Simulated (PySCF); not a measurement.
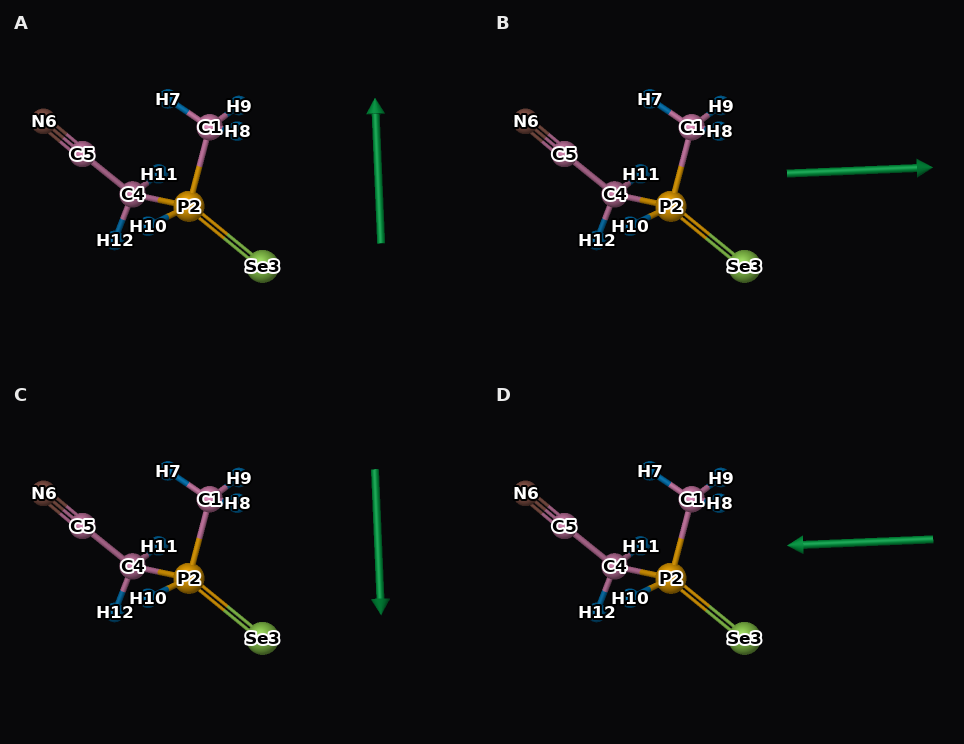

The same molecule four times, each with an arrow. The geometry was computed by an optimisation with GFN2-xTB. No frequency run is at hand to confirm it as a minimum. Method: CAM-B3LYP/def2-SVPD, gas phase (PySCF 2.14.0).

Question: Which arrow points along the dipole moment, from the negative to the positive end?

Answer: A. The dipole moment is 1.03 D; it points from the side of Se3 to the side of H7, H9 (the outermost atoms at the two ends).

The geometry is semi-empirical. Around P, Se such bond lengths and angles can be off by a tenth of an ångström or more and by several degrees, and values that hang on the shape move with them.

Timing: the TDDFT CAM-B3LYP/def2-SVPD run behind this (12 atoms in its input) took 45 s on one thread (processor not recorded).
